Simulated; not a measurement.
## Random alloy of the monoclinic HfO2-TiO2 line, x = 0.3125 (96 atoms): a reference run and its variants

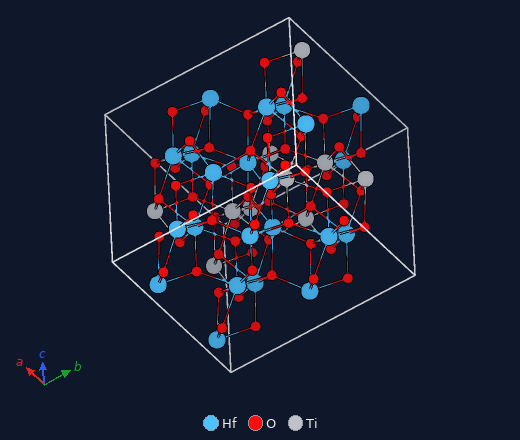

The cell (hafnium blue, oxygen red, titanium light grey).

The cell holds 96 atoms: 22 Hf, 64 O and 10 Ti. Cell: a = 10.119 Å, b = 10.218 Å, c = 10.473 Å, α = 90.0°, β = 99.6°, γ = 90.0°. It derives from HfO2 (monoclinic HfO2-TiO2) and TiO2, repeated 2×2×2. Monoclinic HfO2-TiO2: 96 atoms, 10 of 32 Hf sites given to Ti at random, cell and internal coordinates interpolated linearly between the end members (Vegard's rule); not relaxed, displaced by a Gaussian of 0.02 Å. Lattice constants are starting values near those of PBE.

Geometry: as built.

Reference run: Kohn-Sham DFT, PBE, PAW (set soft_2), plane waves, cutoff 420 eV, Γ point, fermi-dirac smearing of 0.025 eV.

- r.m.s. force component: 0.7323 eV/Å
- pressure: 4.209 GPa
- gap (highest filled to lowest empty level): 2.175 eV
- SCF cycles: 12
- time: 34 s on 4 threads of AMD EPYC 7B13 (Zen 3), shared host

**Question.** The same geometry is run again with each of these changes. How far do the results move, and how long does each run take?
- functional HSE06
- functional r2SCAN (500 eV)
- functional LDA
- functional PBEsol

Differences are against the plane-wave reference (Kohn-Sham DFT, PBE, PAW (set soft_2), plane waves), whose r.m.s. force component is 0.732 eV/Å. Times are for 4 threads of AMD EPYC 7B13 (Zen 3), shared host. The reference's time includes grids, which some other runs skip.

```
                       run  Δ force, r.m.s. (meV/Å)  share of r.m.s. force (%)  Δ pressure (GPa)  Δ gap (eV)  cycles   time  host memory (GiB)
                 reference                        -                          -                 -           -      12   34 s                2.0
          functional HSE06                      109                       14.9             -6.56        1.48      28  9 min                5.1
functional r2SCAN (500 eV)                     37.3                       5.09             -5.59       0.315      12   52 s                3.7
            functional LDA                     93.6                       12.8             -13.7     -0.0715      13   30 s                1.9
         functional PBEsol                     50.0                       6.82             -7.46     -0.0217      12   30 s                2.1
```

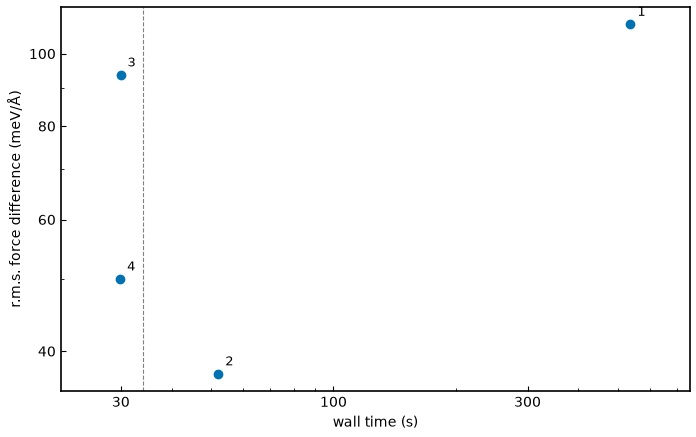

Force difference from the reference against wall time; the dashed line marks the reference's time. Points: 1 functional HSE06; 2 functional r2SCAN (500 eV); 3 functional LDA; 4 functional PBEsol.

Among the changes of functional, dispersion, potentials or spin set against this reference, functional HSE06 moves the forces most, by 109 meV/Å r.m.s. (15 %). The gap changes by +1.48 eV with HSE06. 

[Logs are printed without paths, hosts, clocks, repeated set-up lines and the standing remarks that a program may print on its own settings, such as how far it seeks lower states.]

[Hosts, paths, dates, database ids (printed as entryN), source tags and the programs' standing remarks are cut or masked in the printed files.]
